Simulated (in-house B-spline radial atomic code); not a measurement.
System: the antimony ion Sb⁴⁺, configuration [Kr] 4d10 5s1 (high spin). Theory: scalar-relativistic (spin-free one-electron X2C) LDA (Slater, VWN5), spin-polarised, spherical fractional occupations, Fermi nucleus, basis-set limit (computed with an in-house B-spline radial code). Radial functions and radii carry no picture-change correction.

```
Z = 51
electrons = 47.0
configuration = [Kr] 4d10 5s1
hamiltonian = x2c
method = lda,vwn
spin_polarised = True
nucleus = fermi
rms_radius = 4.6802
mass_number = 121
atomic_mass = 120.903811353
speed_of_light = 137.035999084
```

Launched within a batch that task.json describes:
```bash
python run_scf.py task.json out
```

Wanted: the radial probability densities P² of 5s up and 4d up.

4d up: outer maximum at 0.845 bohr, ⟨r⟩ = 1.02 bohr, 1 node, eigenvalue −76.2 eV; 5s up: outer maximum at 1.77 bohr, ⟨r⟩ = 1.94 bohr, 4 nodes, eigenvalue −50.8 eV.

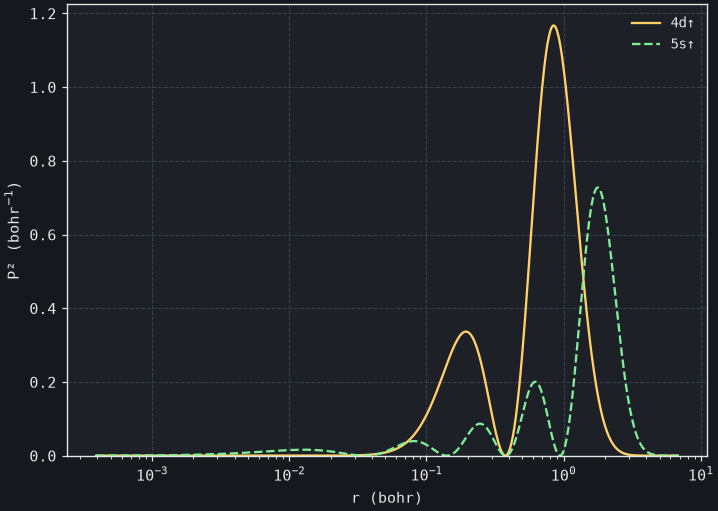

The calculation behind this needed 0.19 s of wall time on one thread (processor not recorded).
